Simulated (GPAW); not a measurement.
## Screening of a field by alpha-Al2Se3 ferroelectric layer monolayer

Aim: the dipole that a field along the normal induces in alpha-Al2Se3 ferroelectric layer monolayer.

Program: GPAW 26.7.0. Level of theory: GPAW, PAW setups; layer in a repeated cell with vacuum, relaxation of atoms and in-plane cell, in the first sound run; inputs show where later runs differ. Results are calculated unless marked as measured.

### 1. Set-up

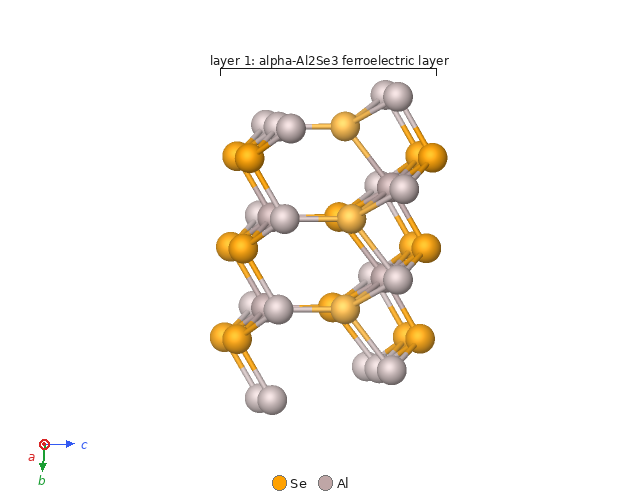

The starting structure, seen from the side, with the c axis across the page (selenium orange, aluminium light grey). 1×2×1 cells are drawn. Some periodic images of atoms are drawn too.

The cell holds 5 atoms: 3 Se and 2 Al. Cell: a = 3.790 Å, b = 3.790 Å, c = 20.612 Å, α = 90.0°, β = 90.0°, γ = 120.0°. Vacuum lies along c.

### 2. Relaxation

Forces are removed first; all later runs use this geometry.

File run.py:

```python
import json
import numpy as np
from ase import Atoms
from ase.filters import FrechetCellFilter
from ase.optimize import BFGS
from gpaw import GPAW, PW

slab = Atoms(
    ['Se', 'Al', 'Se', 'Al', 'Se'],
    positions=[
        [0.00000, 0.00000, 7.00000],
        [-0.00000, 2.18816, 8.26999],
        [-0.00000, 2.18816, 10.67999],
        [1.89500, 1.09408, 12.36212],
        [0.00000, 0.00000, 13.61212]],
    cell=[[3.79, 0.0, 0.0], [-1.895, 3.28224, 0.0], [0.0, 0.0, 20.6121]],
    pbc=[True, True, True])

slab.calc = GPAW(mode=PW(600), xc='PBE', kpts={'size': (9, 9, 1), 'gamma': True},
                 occupations={'name': 'fermi-dirac', 'width': 0.05}, nbands='200%',
                 convergence={'density': 1e-05}, maxiter=200,
                 symmetry={'tolerance': 1e-3}, txt='slab.txt')
result = {}
# The in-plane cell is free; stress needs a cell that repeats along all three vectors
path = []
opt = BFGS(FrechetCellFilter(slab, mask=[1, 1, 0, 0, 0, 1]), maxstep=0.2)
opt.attach(lambda: path.append((slab.get_potential_energy(), slab.positions.tolist(), slab.get_forces().tolist())))
result['relaxed'] = bool(opt.run(fmax=0.02, steps=45))
result['path'] = path
result['cell'] = slab.cell.tolist()
print('in-plane lattice', slab.cell.cellpar().round(4)[[0, 1, 5]])
energy = slab.get_potential_energy()
fermi = slab.calc.get_fermi_level()
v = slab.calc.get_electrostatic_potential().mean((0, 1)) - fermi
n = slab.calc.get_pseudo_density().mean((0, 1))
L = slab.cell[2, 2]
z = np.arange(len(v)) * L / len(v)
low, high = slab.positions[:, 2].min(), slab.positions[:, 2].max()
below, above = np.interp([low - 4.8, high + 4.8], z, v)
slopes = [np.interp(x, z, np.gradient(v, z)) for x in (low - 4.8, high + 4.8)]
eps = np.array([[slab.calc.get_eigenvalues(k, s) for k in range(len(slab.calc.get_ibz_k_points()))]
                for s in range(slab.calc.get_number_of_spins())]) - fermi
top, bottom = eps[eps < 0].max(), eps[eps > 0].min()
dipole = slab.get_dipole_moment()[2]
print(f'energy {energy:.4f} eV, Fermi level {fermi:.4f} eV, dipole {dipole:.5f} e A')
print(f'potential 4.8 A off the faces, from the Fermi level: lower {below:.4f} eV, upper {above:.4f} eV')
print(f'slope of the potential there: lower {slopes[0]:.5f}, upper {slopes[1]:.5f} eV/A')
print(f'nearest levels on the mesh: {top:.4f} and {bottom:.4f} eV')
print('magnetic moment', round(slab.get_magnetic_moment(), 3))
result.update(energy=energy, fermi=fermi, dipole=dipole, below=below, above=above, slopes=slopes, edges=[top, bottom],
              z=z.tolist(), v=v.tolist(), n=n.tolist(), positions=slab.positions.tolist(),
              forces=slab.get_forces(apply_constraint=False).tolist(), moments=slab.get_magnetic_moments().tolist())
json.dump(result, open('result.json', 'w'))
```

Run with:

```
$ OMP_NUM_THREADS=1 OPENBLAS_NUM_THREADS=1 python run.py
```

Output:

```text
Step          Energy          fmax
BFGS:    0      -21.900015        1.041679
BFGS:    1      -21.919837        0.897295
BFGS:    2      -21.987248        0.774330
BFGS:    3      -21.998243        0.715584
BFGS:    4      -22.027297        0.442088
BFGS:    5      -22.030694        0.327389
BFGS:    6      -22.037982        0.109924
BFGS:    7      -22.040214        0.072424
BFGS:    8      -22.040862        0.073843
BFGS:    9      -22.041282        0.073535
BFGS:   10      -22.041893        0.061786
BFGS:   11      -22.042476        0.038664
BFGS:   12      -22.042753        0.033127
BFGS:   13      -22.042820        0.024447
BFGS:   14      -22.042840        0.015054
in-plane lattice [  3.7898   3.7898 120.    ]
energy -22.0428 eV, Fermi level -0.0985 eV, dipole -0.19683 e A
potential 4.8 A off the faces, from the Fermi level: lower 4.4263 eV, upper 5.0855 eV
slope of the potential there: lower -0.13917, upper -0.13896 eV/A
nearest levels on the mesh: -0.8732 and 0.8667 eV
magnetic moment 0.0
```

Run time: 7.8 min. Hardware: 1 thread of Intel Xeon Platinum 8488C (Sapphire Rapids), shared host; peak memory 0.4 GiB.

Numbers from this step:

```yaml
dipole_along_the_normal: -0.1968 e·Å
levels_nearest_the_fermi_level_on_the_mesh: -0.8732, 0.8667 eV from the Fermi level
```

The electrostatic potential energy of an electron (without an applied field's), less the Fermi level, planar mean oscillates, so the rows of the table below give means over windows of 2 Å about each position, cut where the curve ends. Its maxima inside the range that stand out by 2 % of the span (Å: eV): 7.9: -9.00, 9.6: 1.49, 11.5: -3.00, 12.8: -6.28, 15.8: 5.38. Its minima: 7.2: -17.1, 8.2: -9.89, 10.6: -14.5, 12.3: -8.34, 13.5: -15.0.

Electrostatic potential energy of an electron (without an applied field's), less the Fermi level, planar mean against z; means over each step:

```csv
z (Å),"electrostatic potential energy of an electron (without an applied field's), less the Fermi level, planar mean (eV)"
0,4.69
2,4.48
4,4.19
6,0.381
8,-10.2
10,-4.55
12,-6.03
14,-4.00
16,5.32
18,5.12
20,4.88
```

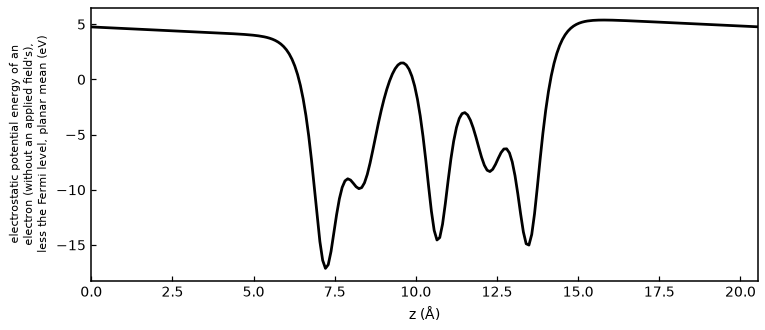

Electrostatic potential energy of an electron (without an applied field's), less the Fermi level, planar mean, plotted against z.

The pseudo valence density, planar mean oscillates, so the rows of the table below give means over windows of 2 Å about each position, cut where the curve ends. Its maxima inside the range that stand out by 2 % of the span (Å: e/Å³): 6.9: 0.305, 7.6: 0.377, 10.3: 0.302, 11.2: 0.340, 13.1: 0.378, 13.9: 0.300. Its minima: 7.2: 0.195, 9.1: 0.102, 10.6: 0.176, 12.2: 0.134, 13.6: 0.201.

The pseudo valence density, planar mean by z; means over each step:

```csv
z (Å),"pseudo valence density, planar mean (e/Å³)"
2,1.2e-6
4,5.0e-4
6,0.108
8,0.220
10,0.198
12,0.236
14,0.197
16,0.00405
18,1.1e-5
```

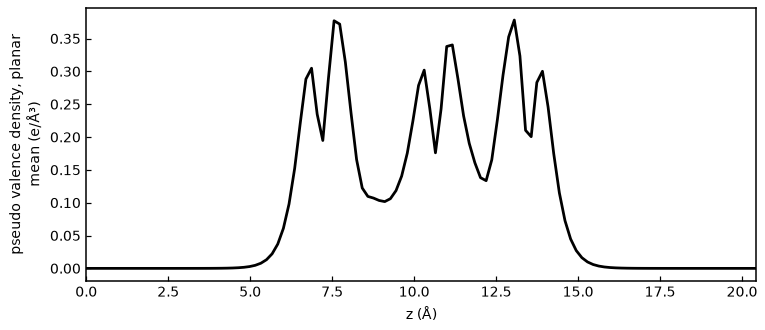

Pseudo valence density, planar mean, plotted against z.

The relaxation lowered the energy of the cell by 0.143 eV (energies extrapolated to zero smearing; the optimiser's log prints free energies). The largest force left on a free atom is 0.015 eV/Å.

### 3. Plane waves, PBE

With the geometry fixed, the planar mean of the potential gives the vacuum level on each side.

This step: GPAW, PAW setups; slab in vacuum (GPAW 26.7.0).

The cell differs from the one that the last finished run ended in (c 20.612 → 20.272 Å).

run.py: that of step 2 with these lines changed.

```diff
@@ -3,4 +3,2 @@
 from ase import Atoms
-from ase.filters import FrechetCellFilter
-from ase.optimize import BFGS
 from gpaw import GPAW, PW
@@ -10,23 +8,16 @@
     positions=[
-        [0.00000, 0.00000, 7.00000],
-        [-0.00000, 2.18816, 8.26999],
-        [-0.00000, 2.18816, 10.67999],
-        [1.89500, 1.09408, 12.36212],
-        [0.00000, 0.00000, 13.61212]],
-    cell=[[3.79, 0.0, 0.0], [-1.895, 3.28224, 0.0], [0.0, 0.0, 20.6121]],
-    pbc=[True, True, True])
+        [0.00000, -0.00000, 7.00000],
+        [-0.00000, 2.18803, 8.13295],
+        [-0.00000, 2.18803, 10.46756],
+        [1.89489, 1.09402, 12.04588],
+        [0.00000, 0.00000, 13.27187]],
+    cell=[[3.78978, 0.0, 0.0], [-1.89489, 3.28205, 0.0], [0.0, 0.0, 20.2719]],
+    pbc=[True, True, False])
 
-slab.calc = GPAW(mode=PW(600), xc='PBE', kpts={'size': (9, 9, 1), 'gamma': True},
+slab.calc = GPAW(mode=PW(400), xc='PBE', kpts={'size': (9, 9, 1), 'gamma': True},
                  occupations={'name': 'fermi-dirac', 'width': 0.05}, nbands='200%',
                  convergence={'density': 1e-05}, maxiter=200,
+                 poissonsolver={'dipolelayer': 'xy'},
                  symmetry={'tolerance': 1e-3}, txt='slab.txt')
 result = {}
-# The in-plane cell is free; stress needs a cell that repeats along all three vectors
-path = []
-opt = BFGS(FrechetCellFilter(slab, mask=[1, 1, 0, 0, 0, 1]), maxstep=0.2)
-opt.attach(lambda: path.append((slab.get_potential_energy(), slab.positions.tolist(), slab.get_forces().tolist())))
-result['relaxed'] = bool(opt.run(fmax=0.02, steps=45))
-result['path'] = path
-result['cell'] = slab.cell.tolist()
-print('in-plane lattice', slab.cell.cellpar().round(4)[[0, 1, 5]])
 energy = slab.get_potential_energy()
```

Output:

```text
energy -22.0061 eV, Fermi level -0.0198 eV, dipole -0.12045 e A
potential 4.8 A off the faces, from the Fermi level: lower 3.8766 eV, upper 5.6323 eV
slope of the potential there: lower -0.00009, upper 0.00013 eV/A
nearest levels on the mesh: -0.8488 and 0.8446 eV
magnetic moment 0.0
```

Run time: 23 s. Hardware: 1 thread; peak memory 0.21 GiB.

Numbers from this step:

```yaml
dipole_along_the_normal: -0.1205 e·Å
levels_nearest_the_fermi_level_on_the_mesh: -0.8488, 0.8446 eV from the Fermi level
upper_work_function: 5.632 eV
lower_work_function: 3.877 eV
upper_ionisation_energy: 6.481 eV
```

The electrostatic potential energy of an electron (without an applied field's), less the Fermi level, planar mean oscillates, so the rows of the table below give means over windows of 2 Å about each position, cut where the curve ends. Its maxima inside the range that stand out by 2 % of the span (Å: eV): 7.7: -9.04, 9.4: 1.51, 11.3: -2.99, 12.6: -6.22, 18.5: 5.63. Its minima: 7.1: -17.0, 8.0: -9.91, 10.5: -14.6, 12.0: -8.30, 13.2: -14.9.

The electrostatic potential energy of an electron (without an applied field's), less the Fermi level, planar mean by z; means over each step:

```csv
z (Å),"electrostatic potential energy of an electron (without an applied field's), less the Fermi level, planar mean (eV)"
0,4.04
2,3.88
4,3.86
6,-1.66
8,-8.74
10,-5.14
12,-6.29
14,-2.44
16,5.59
18,5.63
20,5.56
```

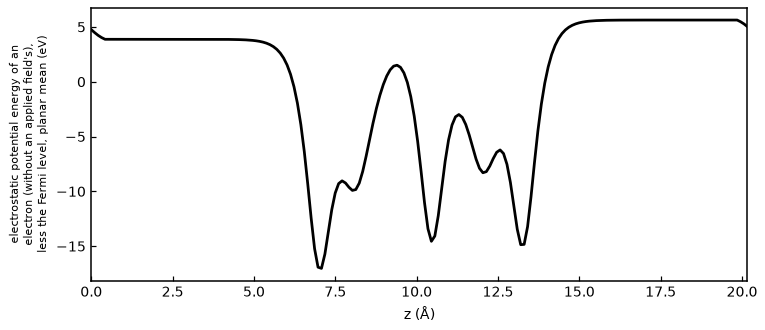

Electrostatic potential energy of an electron (without an applied field's), less the Fermi level, planar mean, plotted against z.

The pseudo valence density, planar mean oscillates, so the rows of the table below give means over windows of 1 Å about each position, cut where the curve ends. Its maxima inside the range that stand out by 2 % of the span (Å: e/Å³): 6.5: 0.301, 7.4: 0.383, 10.1: 0.298, 11.0: 0.336, 12.9: 0.376, 13.7: 0.297. Its minima: 7.0: 0.192, 8.9: 0.102, 10.6: 0.205, 12.0: 0.138, 13.3: 0.185.

The pseudo valence density, planar mean by z; means over each step:

```csv
z (Å),"pseudo valence density, planar mean (e/Å³)"
3,2.3e-5
4,4.3e-4
5,0.00820
6,0.126
7,0.284
8,0.209
9,0.114
10,0.236
11,0.271
12,0.180
13,0.293
14,0.189
15,0.0188
16,9.5e-4
17,4.7e-5
18,2.4e-6
```

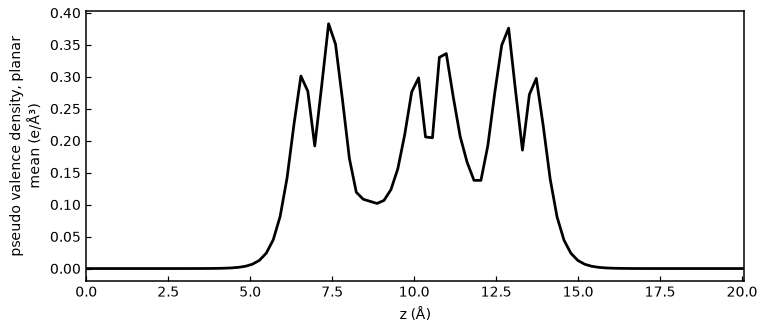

Pseudo valence density, planar mean against z.

The layer is gapped, so the Fermi level lies somewhere inside the gap, set by smearing and numerics, and these work functions are no property of the material; the band edges below the vacuum level are. The potential is flat to 1.3e-4 eV/Å where it is read, so the vacuum is wide enough.

### 4. Field on

A uniform field along the normal polarises the slab; the atoms stay fixed, so this is the electronic response alone.

run.py: that of step 3 with these lines changed.

```diff
@@ -4,2 +4,3 @@
 from gpaw import GPAW, PW
+from gpaw.external import ConstantElectricField
 
@@ -20,2 +21,3 @@
                  poissonsolver={'dipolelayer': 'xy'},
+                 external=ConstantElectricField(-0.2, [0, 0, 1]),
                  symmetry={'tolerance': 1e-3}, txt='slab.txt')
```

Output:

```text
energy -22.0412 eV, Fermi level -0.0217 eV, dipole -0.23056 e A
potential 4.8 A off the faces, from the Fermi level: lower 3.0812 eV, upper 6.4361 eV
slope of the potential there: lower -0.00003, upper 0.00020 eV/A
nearest levels on the mesh: -0.8841 and 0.8766 eV
magnetic moment 0.0
```

Run time: 53 s. Hardware: 1 thread; peak memory 0.3 GiB.

Numbers from this step:

```yaml
dipole_along_the_normal: -0.2306 e·Å
levels_nearest_the_fermi_level_on_the_mesh: -0.8841, 0.8766 eV from the Fermi level
potential_below_the_slab_the_applied_field_s_own_ramp_left_out: 3.081 eV from the Fermi level
potential_above_the_slab_the_applied_field_s_own_ramp_left_out: 6.436 eV from the Fermi level
```

The electrostatic potential energy of an electron (without an applied field's), less the Fermi level, planar mean oscillates, so the rows of the table below give means over windows of 2 Å about each position, cut where the curve ends. Its maxima inside the range that stand out by 2 % of the span (Å: eV): 7.7: -9.47, 9.4: 1.36, 11.3: -2.77, 12.6: -5.78, 18.3: 6.44. Its minima: 7.1: -17.6, 8.0: -10.3, 10.5: -14.5, 12.0: -7.96, 13.2: -14.3.

Table of electrostatic potential energy of an electron (without an applied field's), less the Fermi level, planar mean by z; means over each step:

```csv
z (Å),"electrostatic potential energy of an electron (without an applied field's), less the Fermi level, planar mean (eV)"
0,3.39
2,3.08
4,3.06
6,-2.37
8,-9.13
10,-5.17
12,-5.95
14,-1.76
16,6.39
18,6.44
20,6.30
```

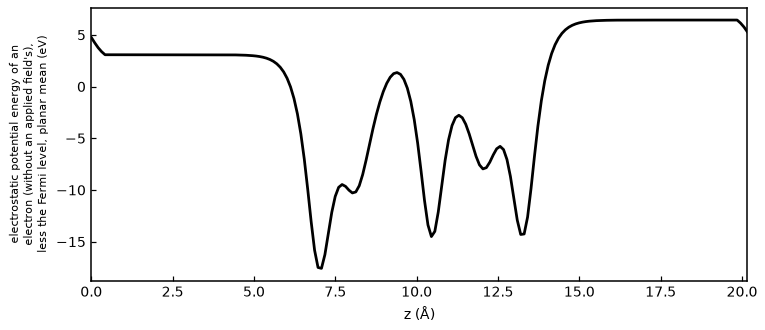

Electrostatic potential energy of an electron (without an applied field's), less the Fermi level, planar mean, plotted against z.

The dipole is now -0.231 e Å, against -0.12 in the run without a field.

### 5. Field on

run.py: that of step 4 with these lines changed.

```diff
@@ -21,3 +21,3 @@
                  poissonsolver={'dipolelayer': 'xy'},
-                 external=ConstantElectricField(-0.2, [0, 0, 1]),
+                 external=ConstantElectricField(-0.1, [0, 0, 1]),
                  symmetry={'tolerance': 1e-3}, txt='slab.txt')
```

Output:

```text
energy -22.0209 eV, Fermi level -0.0196 eV, dipole -0.17565 e A
potential 4.8 A off the faces, from the Fermi level: lower 3.4771 eV, upper 6.0329 eV
slope of the potential there: lower -0.00006, upper 0.00016 eV/A
nearest levels on the mesh: -0.8672 and 0.8601 eV
magnetic moment 0.0
```

It took 56 s on 1 thread; peak memory 0.3 GiB.

This step gave:

| Property | Result |
| --- | --- |
| dipole along the normal | -0.1756 e·Å |
| levels nearest the Fermi level on the mesh | -0.8672, 0.8601 eV from the Fermi level |
| potential below the slab, the applied field's own ramp left out | 3.477 eV from the Fermi level |
| potential above the slab, the applied field's own ramp left out | 6.033 eV from the Fermi level |

The electrostatic potential energy of an electron (without an applied field's), less the Fermi level, planar mean oscillates, so the rows of the table below give means over windows of 1 Å about each position, cut where the curve ends. Its maxima inside the range that stand out by 2 % of the span (Å: eV): 7.7: -9.25, 9.4: 1.44, 11.3: -2.88, 12.6: -6.00, 18.3: 6.03. Its minima: 7.1: -17.3, 8.0: -10.1, 10.5: -14.5, 12.0: -8.13, 13.2: -14.6.

The electrostatic potential energy of an electron (without an applied field's), less the Fermi level, planar mean by z; means over each step:

```csv
z (Å),"electrostatic potential energy of an electron (without an applied field's), less the Fermi level, planar mean (eV)"
0,3.95
1,3.48
2,3.48
3,3.48
4,3.47
5,3.32
6,0.408
7,-13.3
8,-9.22
9,-0.969
10,-5.80
11,-6.73
12,-6.68
13,-10.5
14,-0.299
15,5.66
16,6.01
17,6.03
18,6.03
19,6.03
20,5.85
```

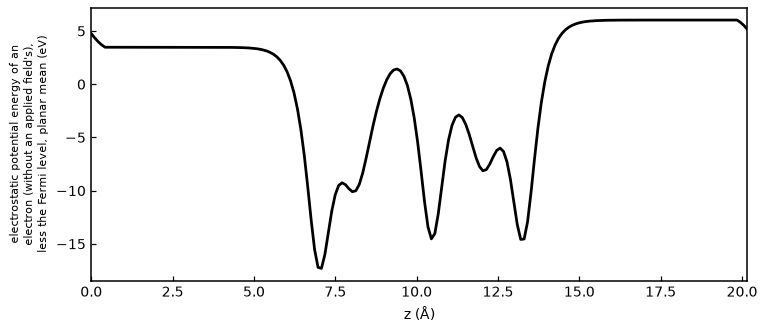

Electrostatic potential energy of an electron (without an applied field's), less the Fermi level, planar mean against z.

The dipole is now -0.176 e Å, against -0.12 in the run without a field.

### 6. In a field

run.py: that of step 5 with these lines changed.

```diff
@@ -21,3 +21,3 @@
                  poissonsolver={'dipolelayer': 'xy'},
-                 external=ConstantElectricField(-0.1, [0, 0, 1]),
+                 external=ConstantElectricField(-0.05, [0, 0, 1]),
                  symmetry={'tolerance': 1e-3}, txt='slab.txt')
```

Output:

```text
energy -22.0128 eV, Fermi level -0.0192 eV, dipole -0.14817 e A
potential 4.8 A off the faces, from the Fermi level: lower 3.6762 eV, upper 5.8321 eV
slope of the potential there: lower -0.00007, upper 0.00014 eV/A
nearest levels on the mesh: -0.8584 and 0.8520 eV
magnetic moment 0.0
```

Elapsed: 59 s, on 1 thread; peak memory 0.3 GiB.

### 7. In a field

run.py: that of step 6 with these lines changed.

```diff
@@ -21,3 +21,3 @@
                  poissonsolver={'dipolelayer': 'xy'},
-                 external=ConstantElectricField(-0.05, [0, 0, 1]),
+                 external=ConstantElectricField(0.05, [0, 0, 1]),
                  symmetry={'tolerance': 1e-3}, txt='slab.txt')
```

Output:

```text
energy -22.0007 eV, Fermi level -0.0194 eV, dipole -0.09317 e A
potential 4.8 A off the faces, from the Fermi level: lower 4.0760 eV, upper 5.4318 eV
slope of the potential there: lower -0.00010, upper 0.00012 eV/A
nearest levels on the mesh: -0.8402 and 0.8352 eV
magnetic moment 0.0
```

Wall time 59 s (1 thread); peak memory 0.3 GiB.

The electrostatic potential energy of an electron (without an applied field's), less the Fermi level, planar mean oscillates, so the rows of the table below give means over windows of 2 Å about each position, cut where the curve ends. Its maxima inside the range that stand out by 2 % of the span (Å: eV): 7.7: -8.93, 9.4: 1.55, 11.3: -3.04, 12.6: -6.33, 18.5: 5.43. Its minima: 7.1: -16.9, 8.0: -9.81, 10.5: -14.6, 12.0: -8.38, 13.2: -15.0.

The electrostatic potential energy of an electron (without an applied field's), less the Fermi level, planar mean by z; means over each step:

```csv
z (Å),"electrostatic potential energy of an electron (without an applied field's), less the Fermi level, planar mean (eV)"
0,4.20
2,4.08
4,4.06
6,-1.49
8,-8.64
10,-5.13
12,-6.37
14,-2.62
16,5.39
18,5.43
20,5.37
```

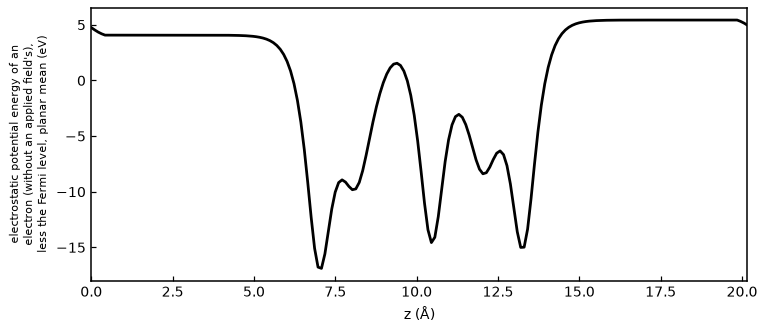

Electrostatic potential energy of an electron (without an applied field's), less the Fermi level, planar mean against z.

[end of part 1 of 2]

[Logs are printed without paths, hosts, clocks, repeated set-up lines and the standing remarks that a program may print on its own settings, such as how far it seeks lower states.]

[Hosts, paths, dates, database ids (printed as entryN), source tags and the programs' standing remarks are cut or masked in the printed files.]
